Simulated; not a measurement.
# Neighbours in YI₃, shell by shell

YI₃, tetragonal, space group P4/mbm (No. 127), a = 7.949 Å and c = 5.883 Å. Cell and atoms were relaxed with LDA.

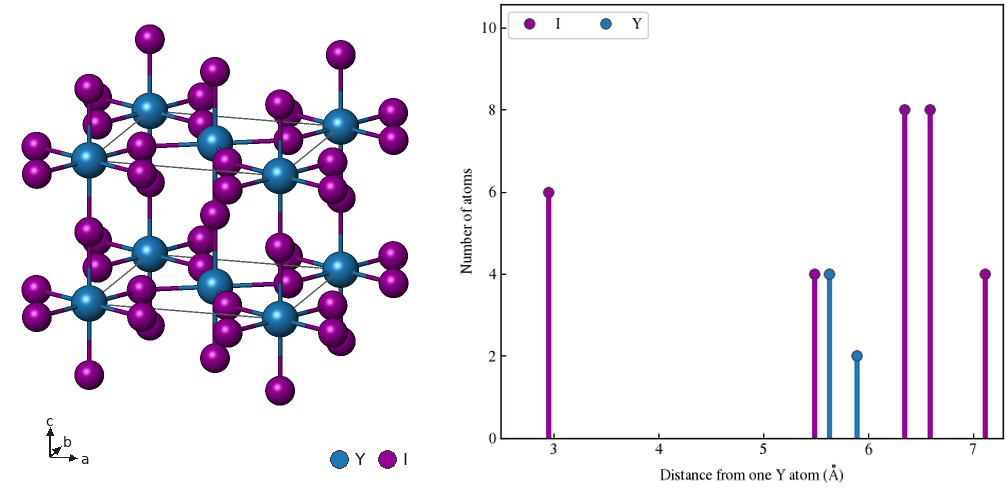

Counting outward from one Y, the atoms come in shells: 6 I at 2.95 Å, 4 I at 5.49 Å, 4 Y at 5.62 Å and 2 Y at 5.88 Å. These are the distances at which a pair distribution function of the crystal peaks. The nearest other Y atoms lie 5.62 Å away, 1.91 times as far as the first shell.

| distance (Å) | element | atoms |
| --- | --- | --- |
| 2.949 | I | 6 |
| 5.488 | I | 4 |
| 5.620 | Y | 4 |
| 5.883 | Y | 2 |
| 6.344 | I | 8 |
| 6.582 | I | 8 |
| 7.106 | I | 4 |

The structure was constructed for the calculation and doesn't come from an experiment.

Cost of the run (cell relaxation, LDA, YI3, 8 atoms, k-mesh 4×4×6, cutoff 420 eV): 26 s of wall time on 4 threads of Arm Neoverse V2, shared host.
